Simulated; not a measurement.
**Current across vacuum gaps: Ir(100) / 4.75 Å vacuum / Ir(100) and others**

The current across several gaps between the same faces, first Ir(100) / 4.75 Å vacuum / Ir(100).

Calculated with an electronic-structure code; plane-wave DFT, LDA, PAW files; density and current solved under bias between two reservoirs (Landauer), atoms on ideal sites; PAW set soft_1.

## (1) The starting structure

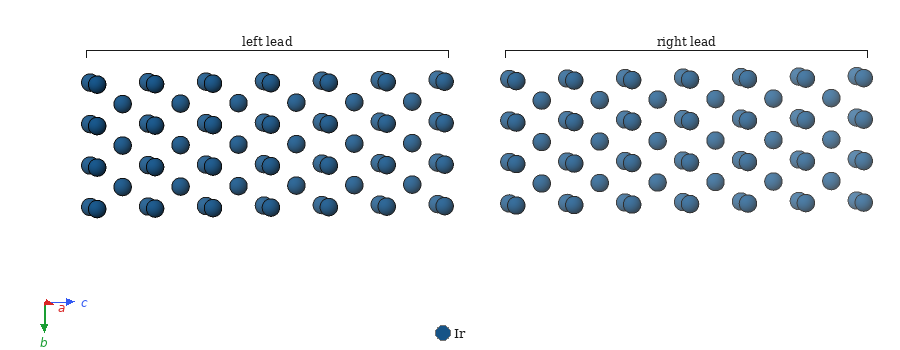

The cell as given, from the side, with the c axis across the page (iridium blue). 1×3×1 cells are drawn. Some periodic images of atoms are drawn too.

The cell holds 26 atoms: 26 Ir. Its edges and angles: a = 2.715 Å, b = 2.715 Å, c = 64.823 Å, α = 90.0°, β = 90.0°, γ = 90.0°. It derives from Ir. Regions: left lead, 13 atoms (13 Ir); right lead, 13 atoms (13 Ir). Vacuum lies along c.

## (2) Gap of 4.75 Å

The density is solved on a 7×7 mesh with one point along the slab's normal, since vacuum closes the cell; the transmission takes a finer 20×20 mesh, because tunnelling weighs small parts of the zone. The current is taken at 300 K, and the energy step of 0.036 eV resolves that Fermi function; the density is filled with the wider smearing of 0.1 eV, which the coarser mesh needs. The outer part of each lead acts as a reservoir.

The input, input.yaml:

```yaml
crystal:
  lattice:
    - [2.7148657757, 0.0, 0.0]
    - [0.0, 2.7148657757, 0.0]
    - [0.0, 0.0, 64.8228]
  atoms:
    - { symbol: Ir, position: [0.0, 0.0, 0.107986696] }
    - { symbol: Ir, position: [0.5, 0.5, 0.1376012761] }
    - { symbol: Ir, position: [0.0, 0.0, 0.1672158561] }
    - { symbol: Ir, position: [0.5, 0.5, 0.1968304362] }
    - { symbol: Ir, position: [0.0, 0.0, 0.2264450163] }
    - { symbol: Ir, position: [0.5, 0.5, 0.2560595963] }
    - { symbol: Ir, position: [0.0, 0.0, 0.2856741764] }
    - { symbol: Ir, position: [0.5, 0.5, 0.3152887564] }
    - { symbol: Ir, position: [0.0, 0.0, 0.3449033365] }
    - { symbol: Ir, position: [0.5, 0.5, 0.3745179165] }
    - { symbol: Ir, position: [0.0, 0.0, 0.4041324966] }
    - { symbol: Ir, position: [0.5, 0.5, 0.4337470766] }
    - { symbol: Ir, position: [0.0, 0.0, 0.4633616567] }
    - { symbol: Ir, position: [0.0, 0.0, 0.5366383433] }
    - { symbol: Ir, position: [0.5, 0.5, 0.5662529234] }
    - { symbol: Ir, position: [0.0, 0.0, 0.5958675034] }
    - { symbol: Ir, position: [0.5, 0.5, 0.6254820835] }
    - { symbol: Ir, position: [0.0, 0.0, 0.6550966635] }
    - { symbol: Ir, position: [0.5, 0.5, 0.6847112436] }
    - { symbol: Ir, position: [0.0, 0.0, 0.7143258236] }
    - { symbol: Ir, position: [0.5, 0.5, 0.7439404037] }
    - { symbol: Ir, position: [0.0, 0.0, 0.7735549837] }
    - { symbol: Ir, position: [0.5, 0.5, 0.8031695638] }
    - { symbol: Ir, position: [0.0, 0.0, 0.8327841439] }
    - { symbol: Ir, position: [0.5, 0.5, 0.8623987239] }
    - { symbol: Ir, position: [0.0, 0.0, 0.892013304] }
kpoints:
  mp_grid: { grid: [7, 7, 1] }
hamiltonian:
  xc: lda
  pseudopotentials: { kind: paw, paw: { folder: soft_1 }, xc_functional: pbe }
scf:
  occupations: { method: fermi_dirac, width: 0.1 }
  max_iter: 80
output:
  current_voltage:
    leads: [[5, 7], [18, 20]]
    bias: [0.6]
    kmesh: [20, 20]
    de: 0.036
    electrode_ends: [12, 13]
  write_potential: true
  write_density: true
  volumetric_format: npy
  elf: true
```

Started as:

```
dft run input.yaml --threads 4 --pin off --max-ram 15360MiB --backend cpu --events-out ev --progress --plain --runs-dir out
```

Numbers of over 12 decimals in the logs are rounded to 6 here.

Log:

```text
Engine: dft, aarch64-unknown-linux-gnu
Pseudopotentials: kind: paw
Pseudopotential: Ir, paw, valence charge 17, recommended cutoff 420 eV (normal), soft_1/Ir.paw
Functional definition: SPW92
  exchange = slater_x
  correlation = pw_c
Crystal: 26 atoms, lattice volume = 477.776 Å³
Basis set: ecut = 420 eV, 9533 PW (Γ)
Bands: 266, of which v1, the nominal top of the filled ones, is band 221 counted from 1 (220 counted from 0)
Symmetry: 16 space group operations
Space group: P4/mmm (ITA 123), of the structure as read, at distance tolerance 7.8e-5 Å
k-points: 10 of 49
Non-local potential: Ir, projectors of the file, l = 0: 3, l = 1: 2, l = 2: 2, l = 3: 1
PAW form: soft (Blöchl's): semilocal exchange-correlation on the pseudo side does not see the compensation charge
PAW frozen core: Ir, regenerated for the run's functional, and the local potential with it (the file was generated under x = pbe(κ = 0.804, μ = 0.219515), c = pbe(β = 0.066725))
PAW one-centre angular grid: Ir, 590 points (default); XC on 64 Gauss nodes
Initial density: superposition of atomic densities (neutral atoms: chi_scale 0, normalization atom)
Initial wavefunctions: pseudopotential atomic-orbital guess
Functional: x = slater, c = lda
iter 1 solved again at ethr=2.67e-3 eV; its pass at ethr=3.10e-3 eV (dr2=1.18e1 eV) is discarded
SCF iter   1: F=—  HF=-303275.545538 eV  |F-HF|=—  |Δ(HF+E_count)|=         —  Δρ=4.50e-2  dr2=1.18e1  ethr=2.67e-3  ⟨swp⟩=2.9  Hψ=13509  notcnv=0
preconditioner: auto → LDOS  [metal: Δε(μ)=0.007 eV  Ē_g=6.861 eV  σ=0.100 eV  W_gap=0.02  n_scr=170 (ndim 8)  ℏωp=26.0 eV  f_vac=0.196  D(μ)=20.30/eV (n_scr^D=180)  β→1.0]
SCF iter   2: F=—  HF=-303275.527586 eV  |F-HF|=—  |Δ(HF+E_count)|=   1.80e-2  Δρ=3.70e-2  dr2=9.08e0  ethr=2.67e-3  ⟨swp⟩=3.5  Hψ=6677  notcnv=0  defer=25
SCF iter   3: F=—  HF=-303272.625045 eV  |F-HF|=—  |Δ(HF+E_count)|=    2.90e0  Δρ=4.43e-3  dr2=2.98e-1  ethr=2.05e-3  ⟨swp⟩=3.3  Hψ=5438  notcnv=0  defer=100
SCF iter   4: F=—  HF=-303272.613702 eV  |F-HF|=—  |Δ(HF+E_count)|=   1.13e-2  Δρ=2.35e-3  dr2=3.72e-2  ethr=6.75e-5  ⟨swp⟩=2.5  Hψ=5395  notcnv=0  defer=102
SCF iter   5: F=—  HF=-303272.602931 eV  |F-HF|=—  |Δ(HF+E_count)|=   1.08e-2  Δρ=6.74e-4  dr2=4.12e-3  ethr=8.41e-6  ⟨swp⟩=2.9  Hψ=4710  notcnv=0  defer=102
SCF iter   6: F=—  HF=-303272.602914 eV  |F-HF|=—  |Δ(HF+E_count)|=   1.64e-5  Δρ=1.77e-4  dr2=2.82e-4  ethr=9.32e-7  ⟨swp⟩=2.3  Hψ=4549  notcnv=0  defer=102
SCF iter   7: F=—  HF=-303272.602930 eV  |F-HF|=—  |Δ(HF+E_count)|=   1.54e-5  Δρ=1.20e-4  dr2=1.25e-4  ethr=6.38e-8  ⟨swp⟩=2.8  Hψ=4910  notcnv=0  defer=102
SCF iter   8: F=—  HF=-303272.602903 eV  |F-HF|=—  |Δ(HF+E_count)|=   2.72e-5  Δρ=4.55e-5  dr2=1.24e-5  ethr=2.82e-8  ⟨swp⟩=2.6  Hψ=3767  notcnv=0  defer=102
SCF iter   9: F=—  HF=-303272.603360 eV  |F-HF|=—  |Δ(HF+E_count)|=   4.57e-4  Δρ=1.70e-5  dr2=2.42e-6  ethr=2.80e-9  ⟨swp⟩=2.7  Hψ=5735  notcnv=0  defer=102
SCF iter  10: F=-303272.603359 eV  HF=-303272.603359 eV  |F-HF|=4.66e-8  |Δ(HF+E_count)|=   4.90e-7  Δρ=3.21e-6  dr2=6.75e-8  ethr=2.26e-11  ⟨swp⟩=11.3  Hψ=11545  notcnv=0
SCF 1 converged in 10 iterations: F = -303272.603359 eV  dr2 = 6.75e-8
  greatest PAW one-centre occupation: 1.000 electrons in one spin orbital (limit 2), on the Ir atom at site 14 (counted from 0), in its partial waves of l = 0
bias +0 V, iteration  1: dr2 7.57e-2 eV, mean Fermi level 18.1829 eV
bias +0 V, iteration  2: dr2 3.23e-3 eV, mean Fermi level 18.1861 eV
bias +0 V, iteration  3: dr2 2.84e-4 eV, mean Fermi level 18.1856 eV
bias +0 V, iteration  4: dr2 1.41e-5 eV, mean Fermi level 18.1859 eV
bias +0 V, iteration  5: dr2 3.30e-6 eV, mean Fermi level 18.1860 eV
bias +0 V, iteration  6: dr2 5.66e-8 eV, mean Fermi level 18.1860 eV
bias +0.6 V, iteration  1: dr2 8.89e2 eV, mean Fermi level 18.1855 eV
bias +0.6 V, iteration  2: dr2 1.23e2 eV, mean Fermi level 18.1950 eV
bias +0.6 V, iteration  3: dr2 2.49e0 eV, mean Fermi level 18.1885 eV
bias +0.6 V, iteration  4: dr2 6.51e-2 eV, mean Fermi level 18.1916 eV
bias +0.6 V, iteration  5: dr2 4.03e-3 eV, mean Fermi level 18.1918 eV
bias +0.6 V, iteration  6: dr2 1.15e-4 eV, mean Fermi level 18.1921 eV
bias +0.6 V, iteration  7: dr2 5.17e-5 eV, mean Fermi level 18.1918 eV
bias +0.6 V, iteration  8: dr2 1.71e-6 eV, mean Fermi level 18.1919 eV
bias +0.6 V, iteration  9: dr2 1.35e-6 eV, mean Fermi level 18.1919 eV
bias +0.6 V, iteration 10: dr2 2.10e-7 eV, mean Fermi level 18.1919 eV
bias +0.6 V, iteration 11: dr2 1.02e-8 eV, mean Fermi level 18.1919 eV
transmission: 284 of 2838 steps passed
transmission: 573 of 2838 steps passed
[...]
transmission: 2970 of 2970 steps passed
WARN: The output density's exchange-correlation potential varies sharply where the density is thin. Do not read a vacuum level from v_tot or v_xc, or from such a field of the output density. On a cell that repeats whose density bears no net charge and no dipole along the vacuum's axis use v_es (v_loc + v_h of the components); under efield.dipole_correction with no amplitude use v_es + v_field, which holds any externa [...]
SCF converged after 10 iterations
Free energy (F): -303272.603359 eV
Harris-Foulkes:  -303272.603359 eV  (|F-HF|=4.66e-8)
Internal energy: -303271.863566 eV  (E = F + TS)
E sigma→0 (E₀):  -303272.233463 eV
Entropy (-TS):   -0.739793 eV (-28.454 meV/atom)
Fermi energy:    18.184002 eV
--- Per-component energies (eV) ---
  E_band       = -5454.921281
  E_kinetic    = 14042.973396
  E_local      = -771016.138799  (includes V_loc(G=0)·N_el)
  E_nonlocal   = 5119.276034
  E_hartree    = 380257.351454
  E_xc         = -5951.822441
  E_vxc        = -6665.966268  (∫ρ·V_xc dr)
  E_paw        = -233846.296462  (= ΣΔE_a)
  E_vpaw       = -7449.712661  (= ΣTr[D̂ρ^β])
  E_aug_tail   = 0.008609  (compensation charges beyond the density's cutoff)
  E_ewald      = 308112.080882
  E_core_change = 10.703762  (= ΣΔE_core)
  E_smearing   = -0.739793  (= −TS)
  E_closure    = -0.000000  (closes the sum)
  Σ components = -303272.603359   (vs F -303272.603359, Δ=0.00e0)
--- Band table (eV; the first three rows and the last of 10) ---
  k-point 0: bands = [... 217 lower, 17.6468, 17.6897, 17.8188, 17.8188, 17.8198, 17.8198, 17.8874, 17.8874, ... 41 higher]
  k-point 1: bands = [... 217 lower, 17.2403, 17.3066, 17.3445, 17.3450, 17.4307, 17.4308, 17.4895, 17.7628, ... 41 higher]
  k-point 2: bands = [... 217 lower, 17.5328, 17.6012, 17.6307, 17.6720, 17.7128, 17.7133, 17.7499, 17.7609, ... 41 higher]
  k-point 9: bands = [... 217 lower, 19.1676, 19.1751, 19.1751, 19.1831, 19.1831, 19.2022, 19.2022, 19.2371, ... 41 higher]
--- Current–voltage curve ---
  leads      : [5, 7] from 7.00 to 30.04 and [18, 20] from 34.79 to 57.82 Å, reservoirs outside 21.66 and 43.16
  electrodes : end at 30.04 and 34.79 Å
  density    : 295 bands, filled at a thermal energy of 1.000e-1 eV; current at 300 K
  bias (V)   current (A)   every other point   every other energy   edges, levels   drop (V)   electrons moved   misfit (meV)   iterations
        +0      0.0000e0            0.0000e0             0.0000e0        0.0000e0     +0.000            0.00e0           27.9   6
      +0.6     6.9126e-6           6.6620e-6            6.9303e-6       7.1990e-8     +0.552           9.00e-3           26.6   11
  At 0 V the conductance is 1.4898e-5 S, 2.0213e14 S/m².
```

The job ended after 10 min (4 threads of Arm Neoverse V1, shared host; peak memory 4.4 GiB).

Numbers from this step:

* free energy: -303272.6034 eV
* energy at zero smearing: -303272.2335 eV
* Fermi energy: 18.18 eV
* conductance at 0 V: 2.02e14 S/m²
* conductance at 0 V per cell: 0.1923 G₀
* current at 0.6 V: 6.91e-6 A
* voltage drop at 0.6 V: 0.5521 V
* cell area: 7.370 Å²
* I/V at the lowest positive bias, per cell: 0.1487 G₀

Cell area 7.370 Å². The current through one cell, I by bias:

```csv
bias (V),"current through one cell, I (μA)"
0.000,0
0.600,6.91
```

Curves for up to five of the biases; the window between the two Fermi levels is ±V/2. Transmission per spin, zone mean against energy, zero at the mean Fermi level; read off at these points:

```csv
energy (eV),0 V,0.6 V
-0.576,-,0.157
-0.432,-,0.158
-0.324,-,0.159
-0.252,0.220,0.162
-0.180,0.195,0.155
-0.072,0.212,0.162
0.000,0.193,0.151
0.072,0.175,0.148
0.108,0.181,0.136
0.180,0.178,0.146
0.252,0.176,0.132
0.324,-,0.127
0.432,-,0.125
0.576,-,0.0963
```

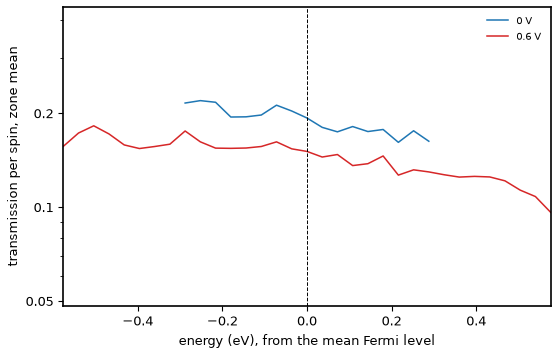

Transmission per spin, zone mean, plotted against energy.

Open channels of the leads at 0 V, zone mean against energy, zero at the Fermi level:

```csv
energy (eV),channels left,channels right
-0.288,1.91,1.91
-0.252,1.93,1.93
-0.216,1.94,1.94
-0.180,1.87,1.87
-0.144,1.83,1.83
-0.108,1.82,1.82
-0.072,1.82,1.82
-0.036,1.83,1.83
0.000,1.85,1.85
0.036,1.86,1.86
0.072,1.89,1.89
0.108,1.96,1.96
0.144,1.92,1.92
0.180,1.96,1.96
0.216,2.06,2.06
0.252,2.18,2.18
0.288,2.19,2.19
```

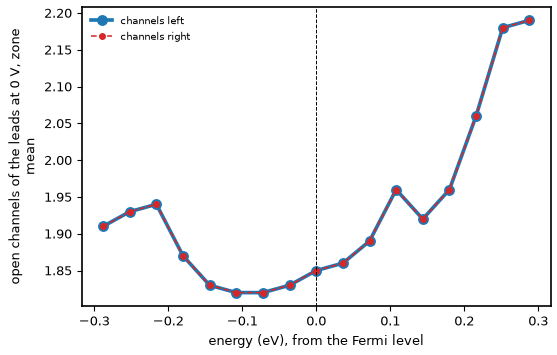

Open channels of the leads at 0 V, zone mean against energy.

Hartree potential energy less that at 0 V, planar mean, 0.6 V against z:

```csv
z (Å),"Hartree potential energy less that at 0 V, planar mean, 0.6 V (eV)"
5,0.276
10,0.305
15,0.299
20,0.285
25,0.264
30,0.250
35,-0.273
40,-0.275
45,-0.274
50,-0.286
55,-0.292
60,-0.261
```

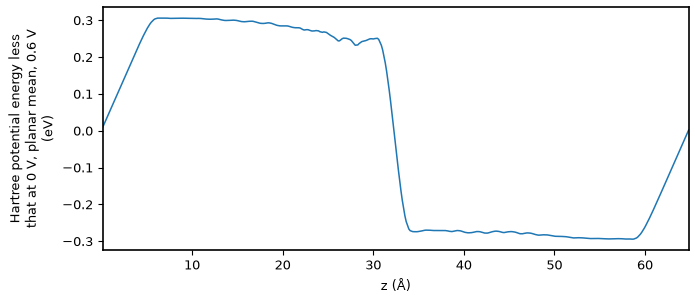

Hartree potential energy less that at 0 V, planar mean, 0.6 V against z.

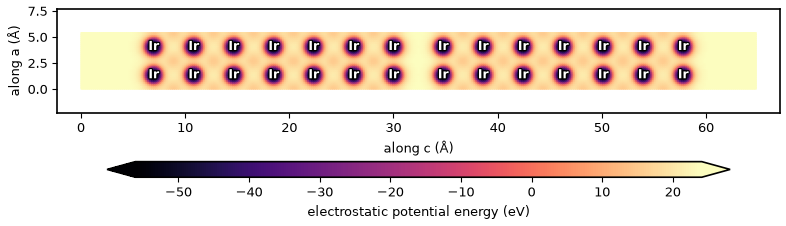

Electrostatic potential energy in the ca plane at fractional y = 0.000, with atoms of Ir within 0.2 Å of it. With pseudopotentials it is smooth inside the atoms' cores, unlike the true potential. The map starts off the cell's origin, so that atoms lie inside it.

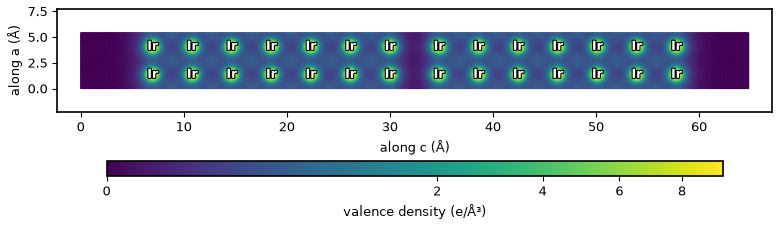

Valence density in the ca plane at fractional y = 0.000, with atoms of Ir within 0.2 Å of it. It is the smooth field of the valence electrons, not physical close to the nuclei. The map starts off the cell's origin, so that atoms lie inside it. The colour scale is stretched toward low values.

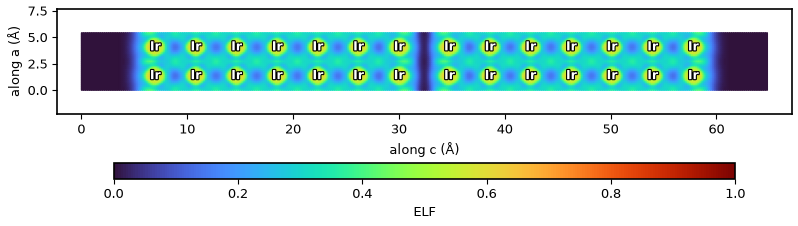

ELF in the ca plane at fractional y = 0.000, with atoms of Ir within 0.2 Å of it. It is the smooth field of the valence electrons, not physical close to the nuclei. The map starts off the cell's origin, so that atoms lie inside it.

I/V at 0.6 V is 0.1487 G0 per cell. The conductance at 0 V is 1.3 times that: the 0 V transmission averaged over ±0.3 eV is 0.19; the step from there to 0.15 is the change of the transmission under bias.

By hand: at 0.6 V the transmission averages 0.149 per spin between −V/2 and V/2, so I ≈ G0 T V = 7.748×10⁻⁵ S × 0.149 × 0.6 V = 6.9e-6 A, against 6.9e-6 A from the program's sum.

## (3) Gap of 6.5 Å, plane to plane

The gap changes to 6.5 Å.

The cell differs from the one that the last finished run ended in (c 64.823 → 66.573 Å).

The input, input.yaml:

```yaml
crystal:
  lattice:
    - [2.7148657757, 0.0, 0.0]
    - [0.0, 2.7148657757, 0.0]
    - [0.0, 0.0, 66.5728]
  atoms:
    - { symbol: Ir, position: [0.0, 0.0, 0.1051480485] }
    - { symbol: Ir, position: [0.5, 0.5, 0.1339841497] }
    - { symbol: Ir, position: [0.0, 0.0, 0.1628202509] }
    - { symbol: Ir, position: [0.5, 0.5, 0.1916563521] }
    - { symbol: Ir, position: [0.0, 0.0, 0.2204924534] }
    - { symbol: Ir, position: [0.5, 0.5, 0.2493285546] }
    - { symbol: Ir, position: [0.0, 0.0, 0.2781646558] }
    - { symbol: Ir, position: [0.5, 0.5, 0.3070007571] }
    - { symbol: Ir, position: [0.0, 0.0, 0.3358368583] }
    - { symbol: Ir, position: [0.5, 0.5, 0.3646729595] }
    - { symbol: Ir, position: [0.0, 0.0, 0.3935090608] }
    - { symbol: Ir, position: [0.5, 0.5, 0.422345162] }
    - { symbol: Ir, position: [0.0, 0.0, 0.4511812632] }
    - { symbol: Ir, position: [0.0, 0.0, 0.5488187368] }
    - { symbol: Ir, position: [0.5, 0.5, 0.577654838] }
    - { symbol: Ir, position: [0.0, 0.0, 0.6064909392] }
    - { symbol: Ir, position: [0.5, 0.5, 0.6353270405] }
    - { symbol: Ir, position: [0.0, 0.0, 0.6641631417] }
    - { symbol: Ir, position: [0.5, 0.5, 0.6929992429] }
    - { symbol: Ir, position: [0.0, 0.0, 0.7218353442] }
    - { symbol: Ir, position: [0.5, 0.5, 0.7506714454] }
    - { symbol: Ir, position: [0.0, 0.0, 0.7795075466] }
    - { symbol: Ir, position: [0.5, 0.5, 0.8083436479] }
    - { symbol: Ir, position: [0.0, 0.0, 0.8371797491] }
    - { symbol: Ir, position: [0.5, 0.5, 0.8660158503] }
    - { symbol: Ir, position: [0.0, 0.0, 0.8948519515] }
kpoints:
  mp_grid: { grid: [7, 7, 1] }
hamiltonian:
  xc: lda
  pseudopotentials: { kind: paw, paw: { folder: soft_1 }, xc_functional: pbe }
scf:
  occupations: { method: fermi_dirac, width: 0.1 }
  max_iter: 80
output:
  current_voltage:
    leads: [[5, 7], [18, 20]]
    bias: [0.6]
    kmesh: [20, 20]
    de: 0.036
    electrode_ends: [12, 13]
  write_potential: true
  write_density: true
  volumetric_format: npy
```

Log:

```text
[...]
Crystal: 26 atoms, lattice volume = 490.675 Å³
Basis set: ecut = 420 eV, 9763 PW (Γ)
Bands: 266, of which v1, the nominal top of the filled ones, is band 221 counted from 1 (220 counted from 0)
Symmetry: 16 space group operations
[...]
k-points: 10 of 49
[...]
k-point 2: bands = [... 217 lower, 16.8695, 16.9870, 16.9906, 17.0686, 17.0791, 17.0837, 17.0837, 17.1323, ... 41 higher]
  k-point 9: bands = [... 217 lower, 18.5374, 18.5451, 18.5451, 18.5533, 18.5533, 18.5733, 18.5733, 18.6087, ... 41 higher]
--- Current–voltage curve ---
[...]
electrodes : end at 30.04 and 36.54 Å
  density    : 296 bands, filled at a thermal energy of 1.000e-1 eV; current at 300 K
[...]
At 0 V the conductance is 4.0434e-7 S, 5.4860e12 S/m².
[key lines of the parts left out:]
SCF converged after 11 iterations
Free energy (F): -303272.531805 eV
Fermi energy:    17.554043 eV
```

The job ended after 9.6 min (4 threads; peak memory 4.1 GiB; 31 min of CPU time).

Numbers from this step:

| Quantity | Value |
| --- | --- |
| free energy | -303272.5318 eV |
| energy at zero smearing | -303272.1634 eV |
| Fermi energy | 17.55 eV |
| conductance at 0 V | 5.49e12 S/m² |
| conductance at 0 V per cell | 0.005219 G₀ |
| current at 0.6 V | 2.02e-7 A |
| voltage drop at 0.6 V | 0.5970 V |
| I/V at the lowest positive bias, per cell | 0.004346 G₀ |

Cell area 7.370 Å². Current through one cell, I against bias:

```csv
bias (V),"current through one cell, I (nA)"
0.000,0
0.600,202
```

I/V at 0.6 V is 0.004346 G0 per cell, against 0.1487 at 4.75 Å.

[end of part 1 of 2]

[Logs are printed without paths, hosts, clocks, repeated set-up lines and the standing remarks that a program may print on its own settings, such as how far it seeks lower states.]

[Hosts, paths, dates, database ids (printed as entryN), source tags and the programs' standing remarks are cut or masked in the printed files.]
